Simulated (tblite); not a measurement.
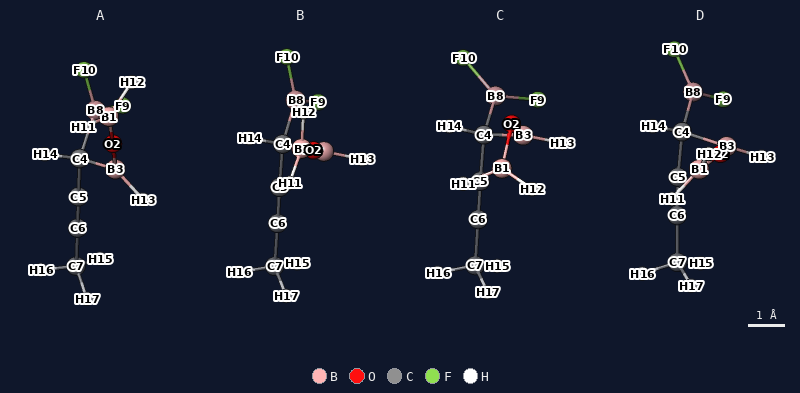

4 geometries from one relaxation of C₄H₇B₃F₂O, in shuffled order. A ball-and-stick model, seen from a free direction.

Computed with GFN2-xTB geometry optimisation, gas phase (tblite). 

Q: Order the frames from highest to lowest energy.

A: C, D, B, A. They are steps 0, 43, 144, 186, at +2.319 eV, +0.304 eV, +0.033 eV relative to the last. Over 186 geometry steps the energy falls by 2.319 eV. The atom that moves furthest after the best rigid fit is H12 (3.05 Å). Largest moves by element: H 3.05 Å, F 1.55 Å, B 1.52 Å, C 0.83 Å, O 0.58 Å. Some distances before and after: B1–O2 1.467 → 1.299 Å, O2–B3 1.444 → 1.293 Å, B8–F9 1.446 → 1.319 Å, B8–F10 1.439 → 1.324 Å. Among the angles between lasting bonds that change: B1–O2–B3 106.3° → 176.6°, F9–B8–F10 120.1° → 113.4°, C4–B8–F9 119.6° → 124.8°. Groups turn about B3–C4 by about 45°, C4–B8 by about 35°. The run took 1.3 s on 1 thread of Intel(R) Xeon(R) Platinum 8488C, on a shared host.
